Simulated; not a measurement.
**CH8GeSi: density, localisation and related maps**

```yaml
atoms:
  - { symbol: Si, position_ang: [-0.3084, 0.4280, 0.7354] }
  - { symbol: Ge, position_ang: [1.3081, 0.7168, -1.4549] }
  - { symbol: H, position_ang: [-0.3282, 1.0837, -0.6898] }
  - { symbol: H, position_ang: [1.2152, 2.2768, -1.6969] }
  - { symbol: H, position_ang: [0.3106, 0.3443, -2.6276] }
  - { symbol: H, position_ang: [-1.6586, 0.9340, 1.1167] }
  - { symbol: H, position_ang: [0.6974, 1.0824, 1.6011] }
  - { symbol: C, position_ang: [-0.3023, -1.4319, 0.7506] }
  - { symbol: H, position_ang: [0.7083, -1.8244, 0.6387] }
  - { symbol: H, position_ang: [-0.7251, -1.7919, 1.6922] }
  - { symbol: H, position_ang: [-0.9170, -1.8178, -0.0657] }
```

The product side of a reaction path; geometry: PBE0-D4/def2-TZVP.

Level of theory: RKS PBE0-D4/def2-TZVPP.

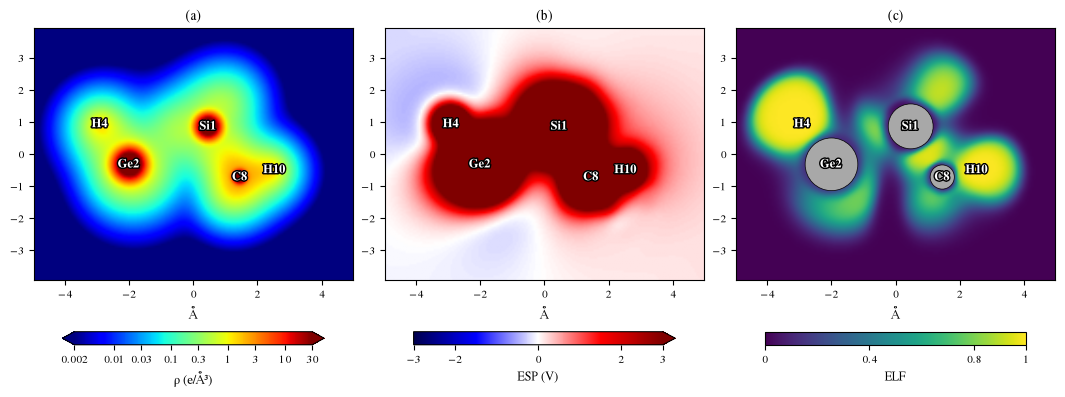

Figure 1. (a) electron density; (b) electrostatic potential; (c) electron localisation function on the plane of atoms Ge2, Si1 and C8. Grey discs cover the atomic cores in the ELF map.

Q: What do the fields say about this system?

A: The section cuts through Si, Ge, H and C sites.
C–Si (1.86 Å): ρ is about 0.99 e/Å³ halfway; the ELF peaks at about 0.95 between the atoms: localised, covalent bonding.
Si–Ge (2.74 Å): ρ is about 0.32 e/Å³ halfway; the ELF peaks at about 0.70 in the valence shell of Si, 1.1 Å from its nucleus, and is about 0.60 at the midpoint.
C–H (1.09 Å): ρ is about 1.9 e/Å³ halfway; the ELF climbs to about 1 towards the hydrogen, as it does in any bond to H; an ordinary covalent bond to hydrogen.
Ge–H (1.58 Å): ρ is about 0.95 e/Å³ halfway; the ELF climbs to about 1 towards the hydrogen.
In this plane, outside the dense part of the molecule, the potential is most negative (−0.4 V) near H4.

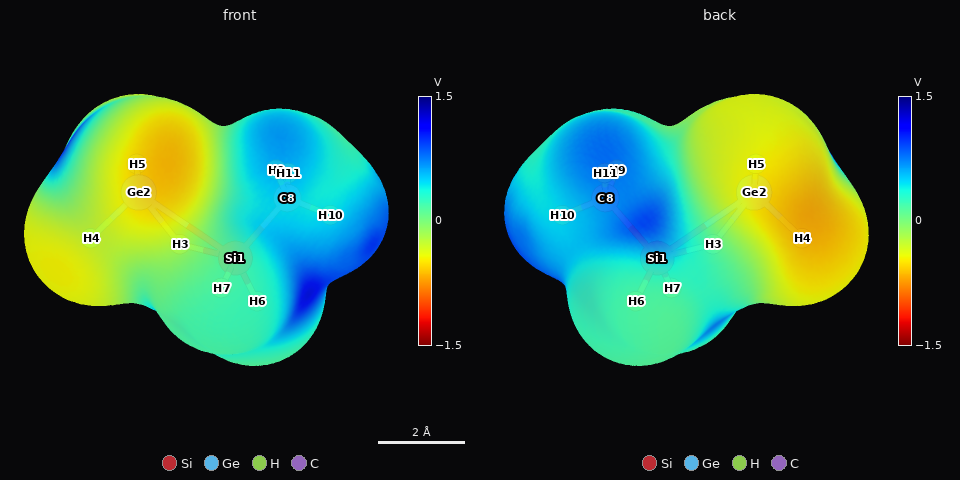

Figure 2. The electrostatic potential painted on the density surface at 0.001 e/bohr³, seen from the front and from behind; the colour scale runs from red (negative) to blue (positive).

Q: Describe the electrostatic potential map.

A: The most negative region (about −0.7 V) lies over H4, the most positive (about +1.1 V) over Si1.

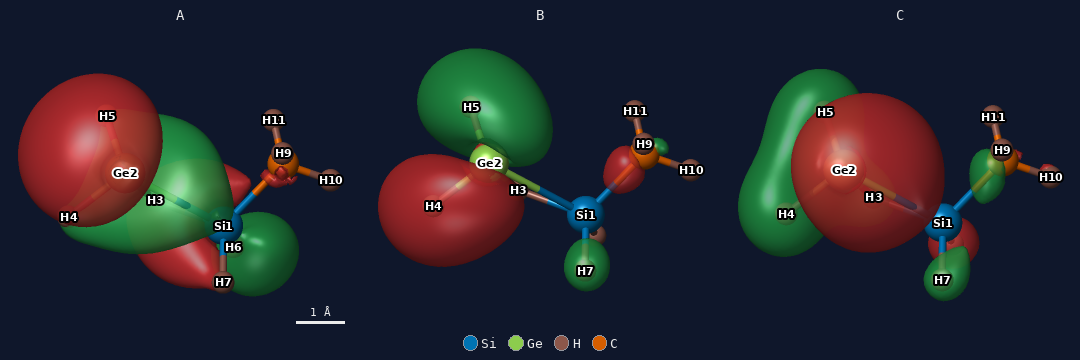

Figure 3. Three frontier orbitals at ±0.08 Å⁻³ᐟ² (green and red are the two phases), in no order.

Q: Order the three orbitals by energy and name them.

A: B is the HOMO−1 (−8.58 eV). Its weight (Hirshfeld) is mainly on Ge2 (about 40 %), H4 (about 25 %) and H5 (about 25 %). C is the HOMO (−6.45 eV). It lies mainly on Ge2 (about 65 %), H5 (about 10 %) and H4 (about 10 %). A is the LUMO (−1.24 eV). By Hirshfeld shares it lies mainly on Ge2 (about 60 %), Si1 (about 20 %), H3 (about 5 %) and H6 (about 5 %).

Q: What is the HOMO–LUMO gap?

A: 5.21 eV between the orbital energies.

Time and hardware: a run of the PBE0-D4/def2-TZVPP calculation behind this (11 atoms in its input) took 2.6 s (wall time) on 4 threads of Arm Neoverse V2. The command was `dft run in.yaml --threads 4 --pin off --events-out ev --progress --plain --max-ram 9574MiB`. The host was shared with other jobs. The program was a development build.
